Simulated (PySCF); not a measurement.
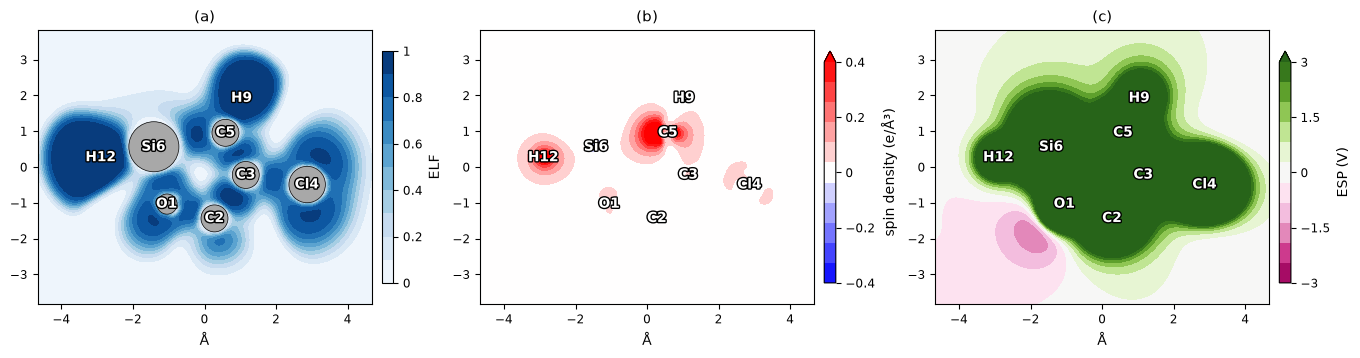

Figure 1: C$_{3}$H$_{6}$ClOSi (doublet). (a) ELF; (b) spin density (α minus β); (c) molecular electrostatic potential on the plane of atoms Cl4, C3 and C5. Grey discs cover the atomic cores in the ELF map.

Geometry: GFN2-xTB.

The calculation used UKS B3LYP, pcH-1 on C Cl H O Si, non-relativistic, mean-field spin-orbit, GIAO (PySCF).

Input

```
{"job": {"kind": "epr", "basis": "pcH-1"}, "charge": 0, "multiplicity": 2}
O      0.059949    -1.326797    -0.100336
C     -1.160326    -0.707855    -0.319939
C     -0.992108     0.769761    -0.157755
Cl    -2.405126     1.751271    -0.389642
C      0.192348     1.233397     0.144548
Si     1.379091    -0.418709     0.269252
H     -1.515652    -0.944706    -1.332172
H     -1.900862    -1.090923     0.395342
H      0.494913     2.249579     0.297486
H      2.095091     0.172861    -0.892083
H      1.516500    -0.045729     1.702388
H      2.237381    -1.642838     0.356884
```

Launched as:

```sh
OMP_NUM_THREADS=1 python probes_run.py task.json out
```

Question: Describe what can be read from this map.

Answer: The plane passes through O, C, Cl, Si and H nuclei.
C–C (1.31 Å): the ELF peaks at about 0.90 between the atoms: a short, multiple covalent bond.
C–O (1.39 Å): the ELF peaks at about 0.90 between the atoms (a polar covalent bond).
Si–O (1.64 Å): the ELF peaks at about 0.85 between the atoms: a polar covalent bond.
C–Cl (1.74 Å): the ELF peaks at about 0.90 between the atoms; localised, covalent bonding.
C–Si (2.04 Å): the ELF peaks at about 0.90 between the atoms, as expected for a shared electron pair.
The ELF also peaks beside O1 and Cl4, away from the bonds: non-bonding electrons, paired or unpaired.
The unpaired spin (1 electron) lies mostly on C5 (about 0.3), H12 (about 0.2), Si6 (about 0.2), H10 (about 0.1) and H11 (about 0.1), in electrons by Hirshfeld's partition.
Outside the dense part of the molecule the potential is most negative (−1.9 V) near O1.

Time and hardware: the PySCF run behind this (12 atoms in its input) needed 99 s on one thread of Arm Neoverse N1, with a peak memory of 0.88 GiB. The host was shared, so the time is rough.
